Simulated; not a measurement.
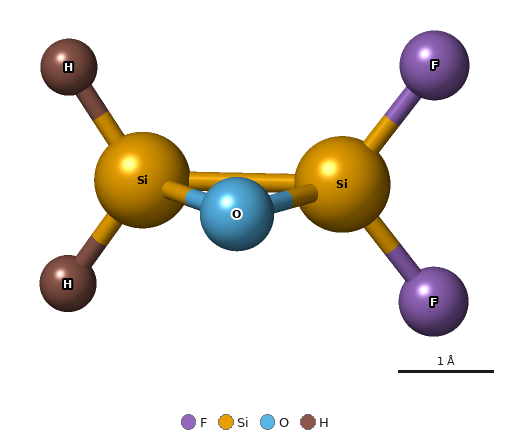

Figure 1. The starting structure (ball-and-stick view, seen at a tilt).

## Run report: Si2H2OF2 (charge +1), geometry relaxation

Si2H2OF2, charge +1, multiplicity 2, computed with HF/STO-3G, UHF.

The geometry was optimised with HF/STO-3G. Figures and captions count atoms from 1; the log counts them from 0 in places.

The input
```yaml
crystal:
  periodic: [false, false, false]
  atoms:
    - symbol: F
      position_ang: [0.391856, -1.563968, 1.721183]
    - symbol: Si
      position_ang: [0.045548, -0.978210, 0.264260]
    - symbol: F
      position_ang: [-0.241599, -2.256137, -0.668538]
    - symbol: O
      position_ang: [1.183586, 0.104303, -0.350951]
    - symbol: Si
      position_ang: [-0.275076, 1.043474, -0.236321]
    - symbol: H
      position_ang: [-0.231323, 2.108233, 0.706709]
    - symbol: H
      position_ang: [-0.811493, 1.474305, -1.481943]
basis:
  gaussian:
    orbitals: STO-3G
total_charge: 1
magnetization:
  spin_polarized: true
  initial_magnetization: 1
hamiltonian:
  xc: hf
relax: {}
```

Launched with:
```bash
dft run run.yaml --threads 1 --pin off --max-ram 3480MiB --events-out events.jsonl --progress --plain --runs-dir runs
```

What the program printed
```
The last accepted step is kept in runs//last_step.txt (removed where the run ends without a failure and the disk answers)
Functional definition: HF
  name "HF"
  exchange = exact_x
  correlation = 0
485 factors; integrals over basis functions are off by at most 1.0e-5 eV
mean field evaluation 1: about -22905.4330 eV, gradient 3.1e1 eV
mean field evaluation 2: about -22905.4996 eV, gradient 3.1e1 eV
mean field evaluation 4: about -22914.2837 eV, gradient 3.5e0 eV
mean field evaluation 8: about -22914.7770 eV, gradient 1.7e-1 eV
mean field evaluation 16: about -22914.4975 eV, gradient 2.9e0 eV
mean field evaluation 32: about -22913.7129 eV, gradient 7.8e0 eV
mean field evaluation 64: about -22914.5653 eV, gradient 1.6e-8 eV
mean field -22914.77382720 eV, -842.1024059582 hartree, gradient 2.1e-5 eV, S^2 0.769813; 2 other end points of the search recorded, 0 dependent functions left out
the calculation of the forces begins
reference -22914.77382720 eV, -842.1024059582 hartree; 28, 27 occupied and 7, 8 virtual orbitals, 485 factors
relax step   1: F+E_penalty+E_count = -22914.77382720 eV  Δ(F+E_penalty+E_count) = +0.000e0 eV  max|allowed force component| = 6.586e0 eV/Å  Δτ_max = 0.0000 Å  (241 SCF iters, accepted)
these checks for a lower state are left out or cut short: starts, cluster_reference, orbital_swaps, neighbouring_geometries, increment
485 factors; integrals over basis functions are off by at most 1.1e-5 eV
mean field evaluation 96: about -22915.1346 eV, gradient 1.1e-3 eV
mean field -22915.23128227 eV, -842.1192171216 hartree, gradient 2.2e-5 eV, S^2 0.774047; 1 other end points of the search recorded, 0 dependent functions left out
the calculation of the forces begins
reference -22915.23128227 eV, -842.1192171216 hartree; 28, 27 occupied and 7, 8 virtual orbitals, 485 factors
relax step   2: F+E_penalty+E_count = -22915.23128227 eV  Δ(F+E_penalty+E_count) = -4.575e-1 eV  max|allowed force component| = 1.527e0 eV/Å  Δτ_max = 0.1104 Å  (67 SCF iters, accepted)
these checks for a lower state are left out or cut short: starts, cluster_reference, orbital_swaps, neighbouring_geometries, increment
485 factors; integrals over basis functions are off by at most 9.6e-6 eV
mean field -22915.25253121 eV, -842.1199980058 hartree, gradient 1.4e-5 eV, S^2 0.774122; 0 other end points of the search recorded, 0 dependent functions left out
the calculation of the forces begins
reference -22915.25253121 eV, -842.1199980058 hartree; 28, 27 occupied and 7, 8 virtual orbitals, 485 factors
relax step   3: F+E_penalty+E_count = -22915.25253121 eV  Δ(F+E_penalty+E_count) = -2.125e-2 eV  max|allowed force component| = 5.473e-1 eV/Å  Δτ_max = 0.0210 Å  (36 SCF iters, accepted)
these checks for a lower state are left out or cut short: starts, cluster_reference, orbital_swaps, neighbouring_geometries, increment
485 factors; integrals over basis functions are off by at most 9.7e-6 eV
mean field -22915.25933134 eV, -842.1202479060 hartree, gradient 1.7e-5 eV, S^2 0.774112; 0 other end points of the search recorded, 0 dependent functions left out
the calculation of the forces begins
reference -22915.25933134 eV, -842.1202479060 hartree; 28, 27 occupied and 7, 8 virtual orbitals, 485 factors
relax step   4: F+E_penalty+E_count = -22915.25933134 eV  Δ(F+E_penalty+E_count) = -6.800e-3 eV  max|allowed force component| = 1.500e-1 eV/Å  Δτ_max = 0.0117 Å  (36 SCF iters, accepted)
these checks for a lower state are left out or cut short: starts, cluster_reference, orbital_swaps, neighbouring_geometries, increment
485 factors; integrals over basis functions are off by at most 9.9e-6 eV
mean field -22915.26101896 eV, -842.1203099250 hartree, gradient 2.4e-5 eV, S^2 0.773305; 0 other end points of the search recorded, 0 dependent functions left out
the calculation of the forces begins
reference -22915.26101896 eV, -842.1203099250 hartree; 28, 27 occupied and 7, 8 virtual orbitals, 485 factors
relax step   5: F+E_penalty+E_count = -22915.26101896 eV  Δ(F+E_penalty+E_count) = -1.688e-3 eV  max|allowed force component| = 8.509e-2 eV/Å  Δτ_max = 0.0285 Å  (35 SCF iters, accepted)
these checks for a lower state are left out or cut short: starts, cluster_reference, orbital_swaps, neighbouring_geometries, increment
485 factors; integrals over basis functions are off by at most 1.0e-5 eV
mean field evaluation 128: about -22915.1655 eV, gradient 3.0e-3 eV
mean field -22915.26207000 eV, -842.1203485501 hartree, gradient 1.8e-5 eV, S^2 0.773597; 0 other end points of the search recorded, 0 dependent functions left out
the calculation of the forces begins
reference -22915.26207000 eV, -842.1203485501 hartree; 28, 27 occupied and 7, 8 virtual orbitals, 485 factors
relax step   6: F+E_penalty+E_count = -22915.26207000 eV  Δ(F+E_penalty+E_count) = -1.051e-3 eV  max|allowed force component| = 2.954e-2 eV/Å  Δτ_max = 0.0090 Å  (35 SCF iters, accepted)
these checks for a lower state are left out or cut short: starts, cluster_reference, orbital_swaps, neighbouring_geometries, increment
485 factors; integrals over basis functions are off by at most 1.0e-5 eV
mean field -22915.26212132 eV, -842.1203504361 hartree, gradient 2.0e-5 eV, S^2 0.773640; 0 other end points of the search recorded, 0 dependent functions left out
the calculation of the forces begins
reference -22915.26212132 eV, -842.1203504361 hartree; 28, 27 occupied and 7, 8 virtual orbitals, 485 factors
relax step   7: F+E_penalty+E_count = -22915.26212132 eV  Δ(F+E_penalty+E_count) = -5.132e-5 eV  max|allowed force component| = 6.771e-3 eV/Å  Δτ_max = 0.0012 Å  (37 SCF iters, accepted)
485 factors; integrals over basis functions are off by at most 1.0e-5 eV
mean field evaluation 160: about -22914.6865 eV, gradient 3.4e0 eV
mean field evaluation 192: about -22904.1932 eV, gradient 1.7e1 eV
```

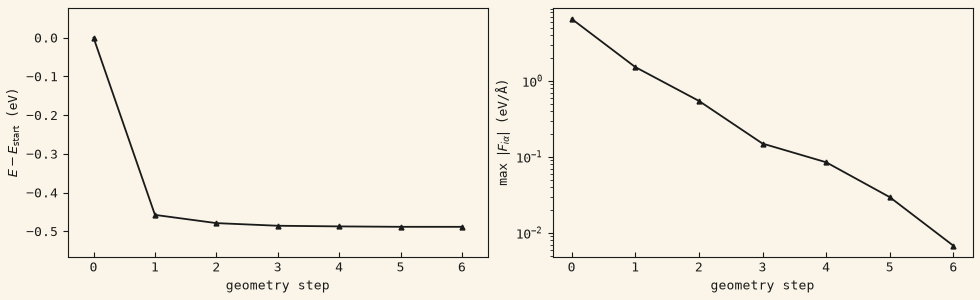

Figure 2. Progress of the relaxation, step by step (the first geometry is step 0 here and step 1 in the log).

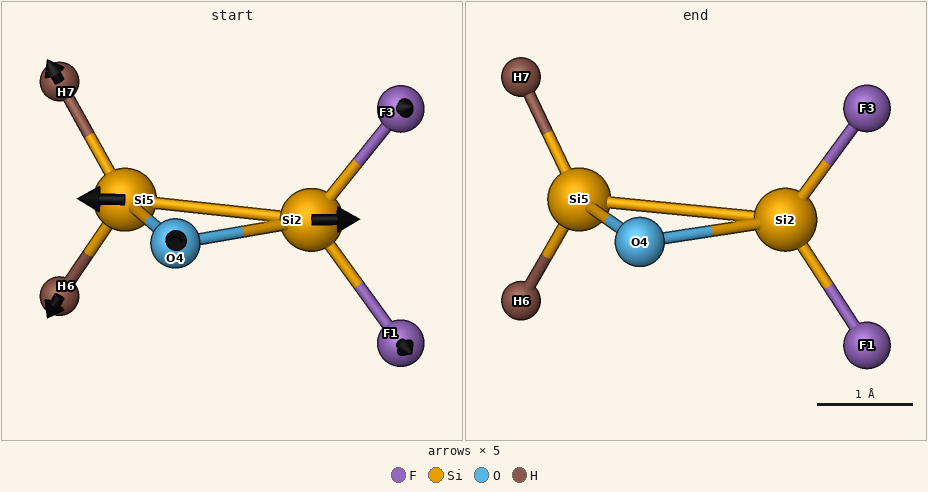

Figure 3. Before (left) and after (right) the relaxation, at one scale (ball-and-stick view, seen at a tilt). The black arrows give the displacements, magnified 5 times. After 6 geometry steps the energy has fallen by 0.488 eV. The largest force component goes from 6.6 to 0.0068 eV/Å. The largest moves after the best rigid fit, 0.10 Å, are those of Si2 and Si5. By element the largest moves are Si 0.10 Å, H 0.06 Å, O 0.05 Å, F 0.04 Å. Among the contacts that change: Si2–Si5 2.107 → 2.301 Å, Si2–O4 1.687 → 1.748 Å, F1–Si2 1.608 → 1.581 Å, O4–Si5 1.739 → 1.732 Å. Among the angles that change: Si2–O4–Si5 75.9° → 82.8°, H6–Si5–H7 111.4° → 118.2°, O4–Si2–Si5 53.2° → 48.3°. (Atoms are counted from 1 in the order of the input.)

```
mean field -22915.26212132 eV, -842.1203504361 hartree, gradient 2.0e-5 eV, S^2 0.773640; 2 other end points of the search recorded, 0 dependent functions left out
the calculation of the forces begins
reference -22915.26212132 eV, -842.1203504361 hartree; 28, 27 occupied and 7, 8 virtual orbitals, 485 factors
Total energy: -22915.26212132 eV, -842.1203504361 hartree
Atom 0 at     0.422466    -1.591145     1.736804 Å, force     0.002515     0.004740     0.004418 eV/Å
Atom 1 at     0.019609    -1.072256     0.298376 Å, force     0.002083     0.004991    -0.001998 eV/Å
Atom 2 at    -0.218282    -2.291276    -0.680406 Å, force    -0.000451     0.001500    -0.006772 eV/Å
Atom 3 at     1.132395     0.115054    -0.340496 Å, force    -0.003328    -0.006744     0.002836 eV/Å
Atom 4 at    -0.261940     1.140151    -0.267803 Å, force    -0.003337    -0.004949     0.002318 eV/Å
Atom 5 at    -0.214076     2.146051     0.744378 Å, force     0.001532     0.000529     0.000626 eV/Å
Atom 6 at    -0.818673     1.485421    -1.536454 Å, force     0.000987    -0.000066    -0.001428 eV/Å
Dipole moment:    -0.406355     0.841594    -0.136047 e Å
```

Trajectory as extended XYZ (Å, eV, eV/Å), 7 frames, from step=1 to step=7
```
7
Properties=species:S:1:pos:R:3:forces:R:3 step=1 energy=-22914.77383
F     0.3919   -1.5640    1.7212   -0.2104   0.6596  -0.8515
Si    0.0455   -0.9782    0.2643   -0.0048  -6.5856   1.9088
F    -0.2416   -2.2561   -0.6685    0.1186   1.0190   0.3896
O     1.1836    0.1043   -0.3510    0.5513   0.8305  -0.3867
Si   -0.2751    1.0435   -0.2363   -0.4844   4.4723  -1.1670
H    -0.2313    2.1082    0.7067    0.0923  -0.1133   0.3454
H    -0.8115    1.4743   -1.4819   -0.0625  -0.2825  -0.2386
7
Properties=species:S:1:pos:R:3:forces:R:3 step=2 energy=-22915.23128
F     0.4118   -1.6089    1.7342   -0.0909   0.3723  -0.4531
Si    0.0440   -1.0503    0.2855   -0.3642  -1.5273   0.5389
F    -0.2241   -2.3037   -0.6647    0.0787   0.5577   0.1869
O     1.1368    0.1105   -0.3403    0.1543   0.6268  -0.2225
Si   -0.2681    1.1488   -0.2687    0.1276  -0.0259  -0.0263
H    -0.2151    2.1503    0.7521    0.0233  -0.0279  -0.1021
H    -0.8237    1.4853   -1.5438    0.0711   0.0243   0.0781
7
Properties=species:S:1:pos:R:3:forces:R:3 step=3 energy=-22915.25253
F     0.4181   -1.6122    1.7350   -0.0203   0.2027  -0.1754
Si    0.0405   -1.0699    0.2921   -0.2039  -0.5473   0.2126
F    -0.2185   -2.3078   -0.6665    0.0357   0.2640   0.0361
O     1.1234    0.1191   -0.3393    0.0970   0.1791  -0.0776
Si   -0.2824    1.1436   -0.2634    0.1506  -0.0536  -0.0244
H    -0.2076    2.1598    0.7383   -0.0342  -0.0275  -0.0032
H    -0.8120    1.4993   -1.5418   -0.0249  -0.0174   0.0319
7
Properties=species:S:1:pos:R:3:forces:R:3 step=4 energy=-22915.25933
F     0.4158   -1.6008    1.7344    0.0496   0.0451   0.0575
Si    0.0375   -1.0732    0.2939   -0.1500  -0.0068   0.0417
F    -0.2218   -2.2974   -0.6708    0.0111   0.0031  -0.0876
O     1.1301    0.1194   -0.3412    0.0463   0.0451  -0.0253
Si   -0.2724    1.1417   -0.2655    0.0720  -0.0913   0.0074
H    -0.2116    2.1515    0.7421   -0.0146   0.0022   0.0025
H    -0.8162    1.4909   -1.5386   -0.0143   0.0025   0.0037
7
Properties=species:S:1:pos:R:3:forces:R:3 step=5 energy=-22915.26102
F     0.4277   -1.5956    1.7315   -0.0162   0.0163   0.0649
Si    0.0099   -1.0708    0.3005    0.0561  -0.0562   0.0014
F    -0.2107   -2.2932   -0.6767   -0.0462  -0.0165  -0.0483
O     1.1278    0.1109   -0.3381   -0.0497   0.0851  -0.0115
Si   -0.2652    1.1412   -0.2672    0.0751  -0.0129  -0.0162
H    -0.2119    2.1499    0.7418   -0.0071  -0.0053   0.0138
H    -0.8160    1.4897   -1.5375   -0.0119  -0.0105  -0.0042
7
Properties=species:S:1:pos:R:3:forces:R:3 step=6 energy=-22915.26207
F     0.4225   -1.5919    1.7362    0.0019   0.0128   0.0012
Si    0.0186   -1.0716    0.2984    0.0104  -0.0130   0.0010
F    -0.2179   -2.2916   -0.6796   -0.0006   0.0101  -0.0082
O     1.1321    0.1162   -0.3408    0.0085  -0.0295   0.0063
Si   -0.2616    1.1404   -0.2679   -0.0182   0.0178  -0.0004
H    -0.2137    2.1457    0.7449   -0.0017   0.0001  -0.0027
H    -0.8185    1.4849   -1.5368   -0.0003   0.0016   0.0027
7
Properties=species:S:1:pos:R:3:forces:R:3 step=7 energy=-22915.26212
F     0.4225   -1.5911    1.7368    0.0025   0.0047   0.0044
Si    0.0196   -1.0723    0.2984    0.0021   0.0050  -0.0020
F    -0.2183   -2.2913   -0.6804   -0.0005   0.0015  -0.0068
O     1.1324    0.1151   -0.3405   -0.0033  -0.0067   0.0028
Si   -0.2619    1.1402   -0.2678   -0.0033  -0.0049   0.0023
H    -0.2141    2.1461    0.7444    0.0015   0.0005   0.0006
H    -0.8187    1.4854   -1.5365    0.0010  -0.0001  -0.0014
```

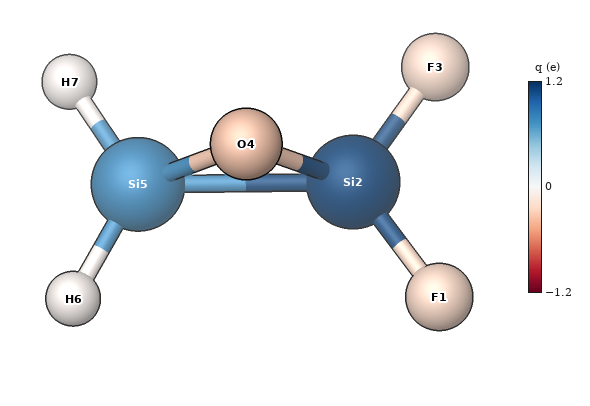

Figure 4. Mulliken charges, as the colour of each atom (ball-and-stick view, seen at a tilt; atoms are numbered from 1 in the order of the input; Mulliken charges depend strongly on the basis). By element: F −0.25, Si +0.78 to +1.13, O −0.32 and H −0.05 e.

Key numbers

```csv
quantity,value
outcome,converged
total energy,−842.120350 hartree
basis functions,35
largest force,0.008 eV/Å
⟨S²⟩,0.774
SCF solution under orbital rotations,stable
hardware,"1 thread of Arm Neoverse V1, 112 GiB of memory available, shared host"
wall time,10 s
peak memory,0.1 GiB
```
